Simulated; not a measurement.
CH7BO: several calculations on one system

## 1. Relaxation

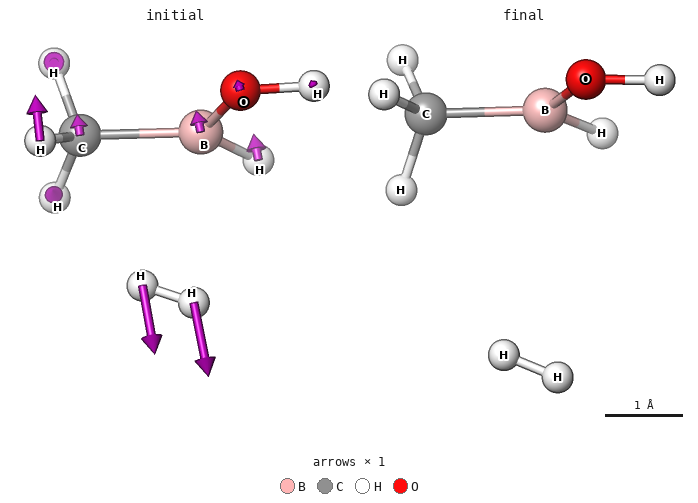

The structure of CH7BO before (left) and after (right) a relaxation, at one scale. The purple arrows give the displacements, at their true length.

Style: ball-and-stick. Shown from a free direction.

The run was meant to prepare an end point of a later path (reaction) calculation, from a guessed geometry; whether the relaxed structure still is that end point isn't judged here.

All numbers below come from an electronic-structure code, RKS PBE0/def2-SVP.

The input:
```yaml
crystal:
  periodic: [false, false, false]
  atoms:
    - { symbol: B, position_ang: [0.149418, 0.01733, 0.267764] }
    - { symbol: C, position_ang: [0.044248, 0.201387, 1.840579] }
    - { symbol: H, position_ang: [-0.953067, -0.050312, 2.231552] }
    - { symbol: H, position_ang: [0.812982, -0.37738, 2.374928] }
    - { symbol: H, position_ang: [0.211313, 1.265819, 2.093336] }
    - { symbol: O, position_ang: [1.362906, -0.235935, -0.281963] }
    - { symbol: H, position_ang: [1.336183, -0.240934, -1.241671] }
    - { symbol: H, position_ang: [-0.813208, 0.175011, -0.460183] }
    - { symbol: H, position_ang: [-0.423666, -2.28984, 0.555337] }
    - { symbol: H, position_ang: [-0.365909, -1.989045, 1.203321] }
basis:
  gaussian: { orbitals: def2-SVP }
hamiltonian:
  xc: pbe0
relax:
  f_tol: 0.03
  max_steps: 50
```

Command:
```bash
dft run input.yaml --threads 1 --pin off --max-ram 2048MiB --backend cpu --events-out ev --progress --plain --runs-dir out
```

Summarise the run.

Answer. The largest move after the best rigid fit is that of H9, 1.00 Å. Largest moves by element: H 1.00 Å, B 0.30 Å, C 0.29 Å, O 0.15 Å. Near-neighbour distances that change, for instance: H9–H10 0.717 → 0.761 Å, B1–C2 1.587 → 1.564 Å. Bond angles that change, for instance: B1–C2–H3 112.7° → 110.5°. Among other motions, groups turn about B1–C2 by about 25°. Over 12 accepted moves (13 points after the start) the energy falls by 0.204 eV. The largest force component goes from 1.6 to 0.023 eV/Å. The line search rejected the trial step at point 5 of the run, counted from 0. The forces were under the threshold at step 9 (counted from 0), but the run went on from there.

Limits of the set-up: the start holds two separate molecules, 2.3 Å apart at their closest, whose relative position is a soft coordinate and is computed without a dispersion correction.

## 2. Relaxation

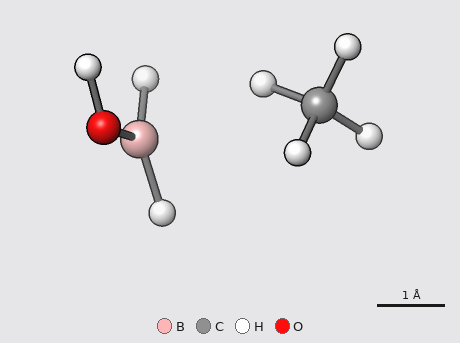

This is the input geometry for a relaxation of CH7BO. The picture is a ball-and-stick view, seen from a free direction.

The run was meant to prepare an end point of a later path (reaction) calculation, from a guessed geometry; whether the relaxed structure still is that end point isn't judged here.

Theory: RKS PBE0/def2-SVP.

Input
```yaml
crystal:
  periodic: [false, false, false]
  atoms:
    - { symbol: B, position_ang: [-0.082053, -0.460549, -0.49538] }
    - { symbol: C, position_ang: [-0.049137, -0.217393, 2.298945] }
    - { symbol: H, position_ang: [-0.986997, -0.082005, 2.853825] }
    - { symbol: H, position_ang: [0.732843, -0.587082, 2.977061] }
    - { symbol: H, position_ang: [0.259345, 0.743587, 1.868768] }
    - { symbol: O, position_ang: [1.129987, 0.005586, -0.863555] }
    - { symbol: H, position_ang: [1.811777, -0.670653, -0.851538] }
    - { symbol: H, position_ang: [-0.988542, 0.334893, -0.463594] }
    - { symbol: H, position_ang: [-0.250854, -1.621473, -0.246722] }
    - { symbol: H, position_ang: [-0.215168, -0.968812, 1.505191] }
basis:
  gaussian: { orbitals: def2-SVP }
hamiltonian:
  xc: pbe0
relax:
  f_tol: 0.03
  max_steps: 50
output:
  orbitals: {}
```

Command:
```bash
dft run input.yaml --threads 1 --pin off --max-ram 2048MiB --backend cpu --events-out ev --progress --plain --runs-dir out
```

Where does the relaxation end?

After 42 accepted moves (48 points after the start) the energy has fallen by 0.174 eV. Largest force component: 0.38 eV/Å at the start, 0.02 eV/Å at the end. The line search rejected the trial steps at points 19, 22, 24, 31, 43, 44 of the run, counted from 0. The forces were under the threshold at step 25 (counted from 0), but the run went on from there. The largest move after the best rigid fit is that of H8, 1.78 Å. By element the largest moves are H 1.78 Å, B 1.11 Å, C 0.71 Å, O 0.52 Å. Some distances before and after: B1–H9 1.199 → 1.214 Å, C2–H10 1.106 → 1.098 Å.

Final geometry:

```xyz
10

B    -0.0602   -0.4536   -1.6017
C     0.0545   -0.2645    3.0047
H    -0.3755    0.4955    3.6705
H     1.0849   -0.4798    3.3193
H     0.0494    0.1142    1.9738
O     0.6812    0.1194   -0.6339
H     1.2456   -0.5034   -0.1636
H    -0.7875    0.2763   -2.2328
H     0.0148   -1.6458   -1.8180
H    -0.5459   -1.1823    3.0647
```

After the run, drawn alike:

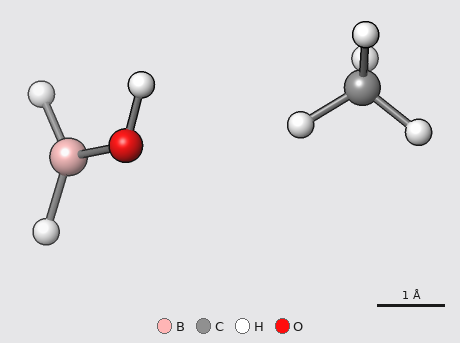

## 3. Path

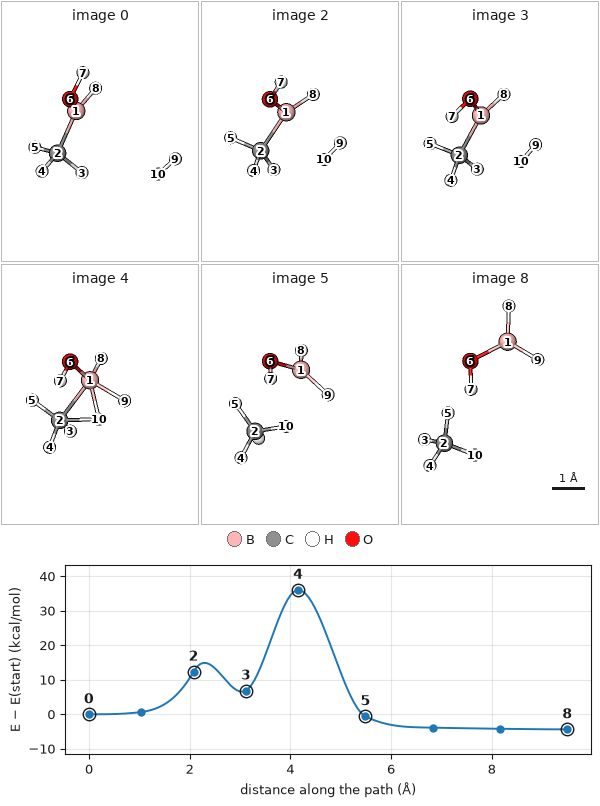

NEB run on CH7BO, made up at the start of CH5BO and H2. Images are numbered from 0 (start) to 8 (end). A ball-and-stick model, seen at a tilt.

Level of theory: RKS PBE0/def2-SVP. Settings: 7 movable images; climbing image; force threshold 0.05 eV/Å; iteration limit 60; starting path through a guess of the saddle point.

### Read off the barrier and say what moves.

The path has more than one stage, and so few images may leave a stage unresolved. Breaking: B1–C2 (1.56 → 1.79 at the top → 4.61 Å), H9–H10 (0.76 → 1.09 at the top → 4.94 Å). Forming: B1–H9 (3.65 → 1.33 at the top → 1.21 Å), C2–H10 (3.52 → 1.44 at the top → 1.10 Å). Forward barrier 36.1 kcal/mol, backward barrier 40.4 kcal/mol, with image 4 at the top; the reaction energy is −4.4 kcal/mol. The profile has 2 maxima (images 2, 4) with a dip at image 3 (+6.9 kcal/mol), so the process runs in steps. The band converged in 23 iterations. The largest component of the band force went from 33 to 0.037 eV/Å. The climbing image converged on the top of the path. Its vibrational analysis gives one imaginary mode (1182i cm⁻¹), as a transition state must have.

Limits of the set-up: the start holds two separate molecules, 3.0 Å apart at their closest, whose relative position is a soft coordinate and is computed without a dispersion correction.

Cost: 4.8 min on 1 thread of Arm Neoverse V2 (shared host), peak memory 0.16 GiB.
